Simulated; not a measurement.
# What relaxation does to amorphous 62Al₂O₃–38TiO₂ (mol %)

Amorphous 62Al₂O₃–38TiO₂ (mol %) at 3.19 g/cm³. The cell comes from a melt at 5000 K, run with the pair potential of Pedone and co-workers (2006) and cooled to 300 K at 50 K/ps. After that cell and atoms were relaxed with PBE. The plots compare the cell that the potential left with the relaxed one, as smoothed shares.

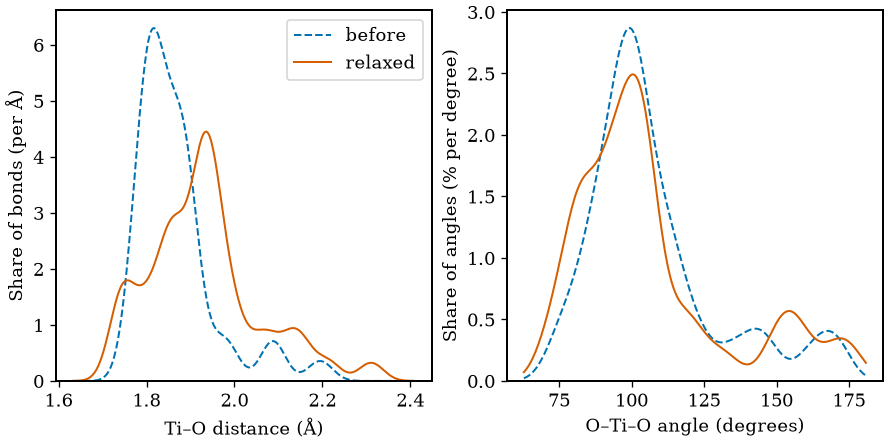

The mean Ti–O bond goes from 1.867 to 1.931 Å, and its spread from 0.090 to 0.128 Å. The O–Ti–O angles average 107.5° before and 106.4° after, with standard deviations of 22.8° and 26.4°. The relaxation frees 43 meV per atom. Four of the 9 Ti atoms end with another number of O neighbours.

Values given without a source come from calculations.

Run times and hardware (PBE, Ti3Al10O21, 102 atoms, k-mesh 1×1×1, cutoff 420 eV), all on 4 threads of Arm Neoverse V1, shared host:

| run | wall time |
| --- | --- |
| SCF | 15 s |
| cell relaxation | 7.1 min |
